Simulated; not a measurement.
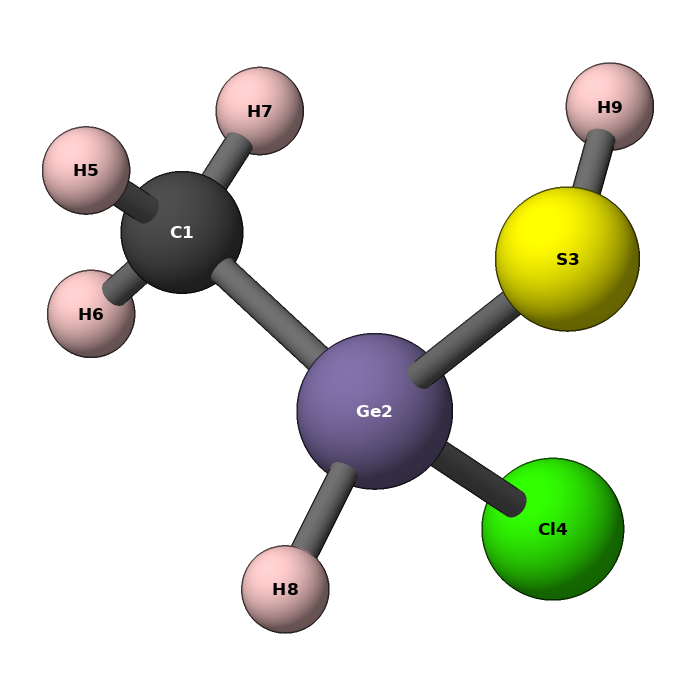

The questions are on Mulliken charges. The computed structure is the end point of a PBE-D4/def2-SVP optimisation. No frequency run is at hand to confirm it as a minimum. Properties computed with RKS PBE-D4/def2-SVP.

Which atom carries the highest charge (most positive or least negative)?

Ge2 (0.39 e).

And the lowest?

Cl4 (−0.25 e).

List the Mulliken charges.

| atom | value (e) |
| --- | --- |
| C1 | −0.23 |
| Ge2 | 0.39 |
| S3 | −0.20 |
| Cl4 | −0.25 |
| H5 | 0.08 |
| H6 | 0.08 |
| H7 | 0.07 |
| H8 | −0.03 |
| H9 | 0.09 |

Mulliken values depend strongly on the basis set and can even reverse the polarity of a bond.

The run behind this (9 atoms in its input) took 14 s of wall time on 2 threads of AMD EPYC 7R13. The host was shared, so the time is rough. The program was a development build.
